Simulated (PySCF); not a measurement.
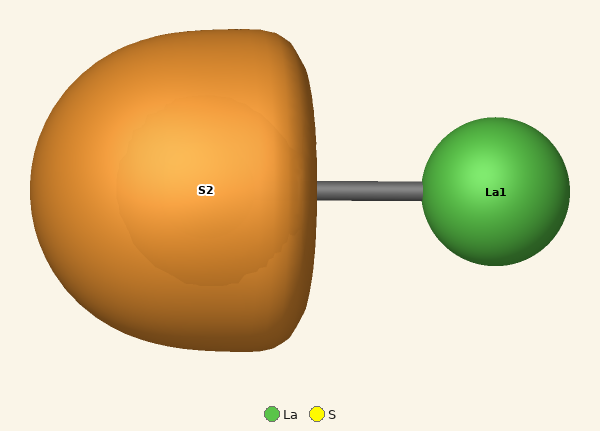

The picture shows: LaS (doublet). Isosurface of the electron localisation function at 0.75 (orange), seen from one side. Only the valence region is drawn (cores and ρ < 0.01 e/Å³ removed).

All numbers below come from PySCF, PBE0/x2c-SVPall, spin-free X2C-1e, Gaussian nucleus, at a bond length of 2.365 Å.

Question: What do the ELF domains correspond to?

Answer: At this value the surface marks out one region wrapped around S (its valence shell).

Values along some short contacts:
La–S (2.36 Å): the ELF peaks at about 0.80 in the valence shell of S, 0.8 Å from its nucleus, and is about 0.45 at the midpoint (a largely ionic contact).
